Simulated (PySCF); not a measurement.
C$_{7}$H$_{11}$NS (SMILES CC(C)(C)c1ccsn1)

```yaml
atoms:
  - { symbol: C, position_ang: [-1.2350, 0.9621, -0.8323] }
  - { symbol: C, position_ang: [-0.5868, -0.2544, -0.1592] }
  - { symbol: C, position_ang: [-0.8384, -1.5023, -1.0064] }
  - { symbol: C, position_ang: [-1.1808, -0.4563, 1.2407] }
  - { symbol: C, position_ang: [0.8928, -0.0056, -0.0279] }
  - { symbol: C, position_ang: [1.4695, 1.0718, 0.6949] }
  - { symbol: C, position_ang: [2.8272, 1.0175, 0.6219] }
  - { symbol: S, position_ang: [3.2941, -0.3379, -0.3187] }
  - { symbol: N, position_ang: [1.7575, -0.8047, -0.5980] }
  - { symbol: H, position_ang: [-1.1006, 1.8605, -0.2345] }
  - { symbol: H, position_ang: [-2.3015, 0.7900, -0.9592] }
  - { symbol: H, position_ang: [-0.7935, 1.1314, -1.8121] }
  - { symbol: H, position_ang: [-0.4126, -1.3773, -1.9980] }
  - { symbol: H, position_ang: [-0.3727, -2.3702, -0.5479] }
  - { symbol: H, position_ang: [-1.9072, -1.6818, -1.0999] }
  - { symbol: H, position_ang: [-0.7014, -1.2977, 1.7365] }
  - { symbol: H, position_ang: [-2.2464, -0.6614, 1.1646] }
  - { symbol: H, position_ang: [-1.0444, 0.4294, 1.8568] }
  - { symbol: H, position_ang: [0.9174, 1.8251, 1.2250] }
  - { symbol: H, position_ang: [3.5577, 1.6726, 1.0507] }
```

Geometry: GFN2-xTB.

Method: PySCF 2.14.0, PBE0/pcSseg-1, SCF density, gas phase, non-relativistic.

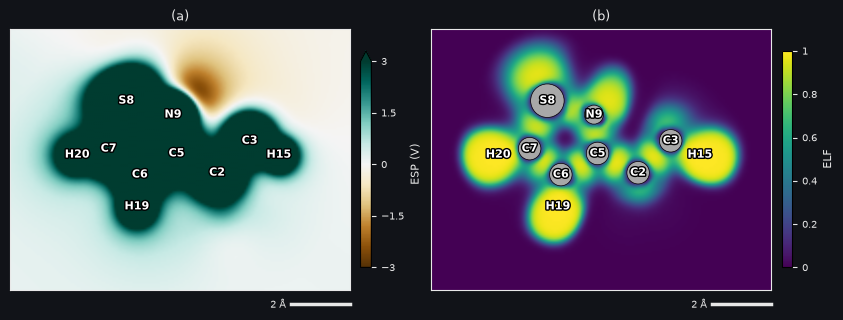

Figure 1. (a) electrostatic potential; (b) ELF on the plane of atoms C2, C3 and H15. Grey discs cover the atomic cores in the ELF map.

What does the map show?

Answer. The section cuts through C, S, N and H sites.
C–N (1.31 Å): the ELF peaks at about 0.90 between the atoms; a covalent bond.
C–C (1.36 Å): the ELF peaks at about 0.95 between the atoms, as expected for a covalent bond.
S–N (1.63 Å): the ELF peaks at about 0.90 between the atoms; localised, covalent bonding.
C–S (1.71 Å): the ELF peaks at about 0.90 between the atoms: localised, covalent bonding.
C–H (1.07 Å): the ELF climbs to about 1 towards the hydrogen, as it does in any bond to H; an ordinary covalent bond to hydrogen.
The ELF also peaks beside N9 and S8, away from the bonds: lone-pair regions.
In this plane, outside the dense part of the molecule, the potential is most negative (−2.5 V) near N9.

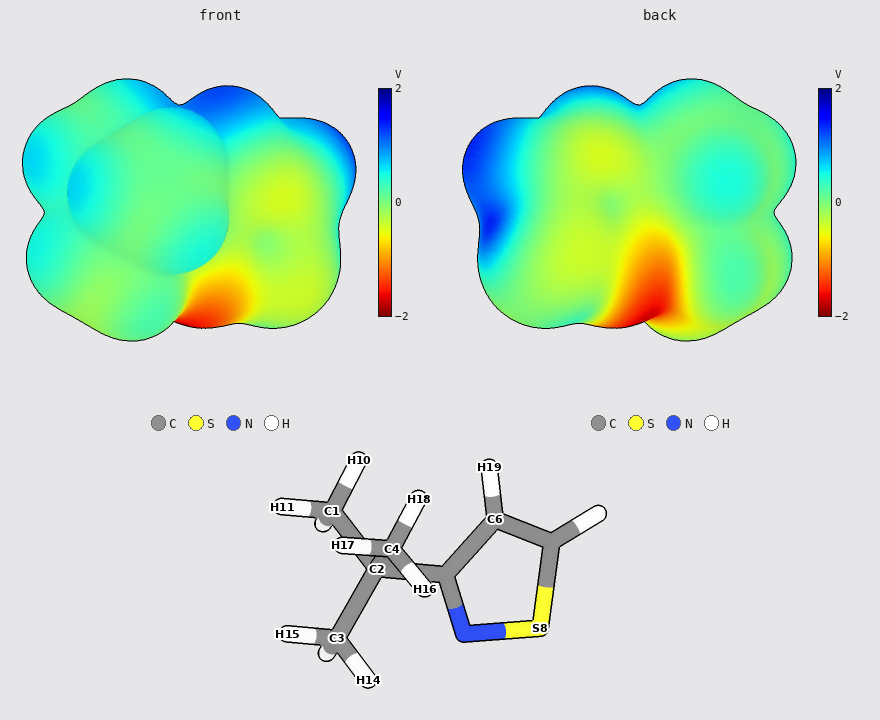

Figure 2. The molecular electrostatic potential painted on the density surface at 0.002 e/bohr³, seen from the front and from behind; red is negative and blue positive. The bare structure is drawn below in the same view.

Describe the electrostatic potential map.

Answer. The most negative region (about −1.7 V) lies over N9, the most positive (about +1.3 V) over S8 and H20. N9 is a likely acceptor of a hydrogen bond.

How polar is the molecule by this calculation?

Answer. Its dipole moment is 2.16 D.

Timing: the PBE0/pcSseg-1 NMR shielding run behind this (20 atoms in its input) took 89 s on one thread of Arm Neoverse N1, with a peak memory of 1 GiB. The host was shared, so the time is rough.
